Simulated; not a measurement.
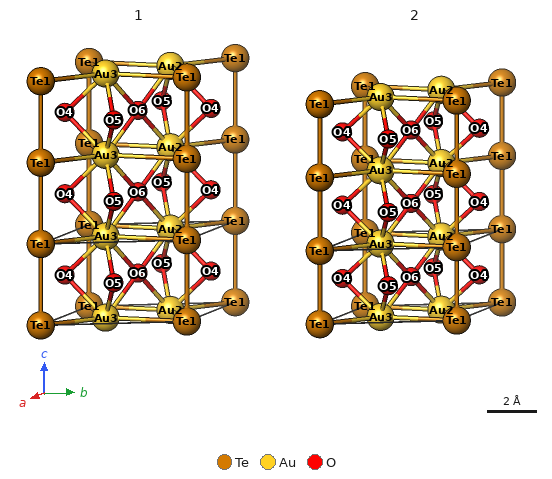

Two geometries of solid TeAu₂O₃ (built on the YB2Ru3-191 type type), drawn at one scale. One is the start of a relaxation, the other its converged end. A ball-and-stick model of the cell of the calculation, repeated 1 × 1 × 3 with one cell outlined, seen slightly off an axis.

All numbers below come from an electronic-structure code, DFT, PBEsol, plane waves, PAW. (plane-wave cutoff 420 eV; k-point mesh 6 × 6 × 6; occupations fermi dirac; smearing width 0.03 eV; no spin polarisation; cell and atoms relaxed; force threshold 0.01 eV/Å; at most 120 steps)

Q: Which of the two is the end point?

A: Structure 2 is the relaxed one. Over 5 accepted moves (7 points after the start) the energy falls by 1.856 eV per cell of the calculation. All forces vanish by symmetry, so only the cell relaxes. Pressure: −19.67 GPa at the start and 0.00 GPa at the end. The SCF was repeated twice at an unchanged geometry on a basis and grid sized afresh for the cell, which shifted the energy by 20.9 meV per cell of the calculation at most. The atoms keep their places relative to the cell (all moves are under 0.005 Å). The drawn cell changes as follows: a = b 6.078 → 5.698 Å (−6.3 %), c 3.354 → 3.022 Å (−9.9 %); the volume changes by −20.8 %. Some distances before and after: Te1–Te1 3.354 → 3.022 Å, Te1–Au2 3.509 → 3.290 Å, Au2–O4 2.427 → 2.234 Å. Bond angles that change, for instance: Au2–O6–Au3 92.6° → 94.8°, Au2–O6–Au2 87.4° → 85.2°, O4–Au2–O4 87.4° → 85.2°. The space group stays P6/mmm (No. 191).

The PBEsol relaxation behind this (6 atoms in its input) needed 22 s of wall time on 2 threads of Arm Neoverse V2, with a peak memory of 0.46 GiB. The command was `dft run input.yaml --threads 2 --pin off --max-ram 2211MiB --backend cpu --events-out ev --progress --plain --runs-dir out`. The host was shared with other jobs. The program was a development build.
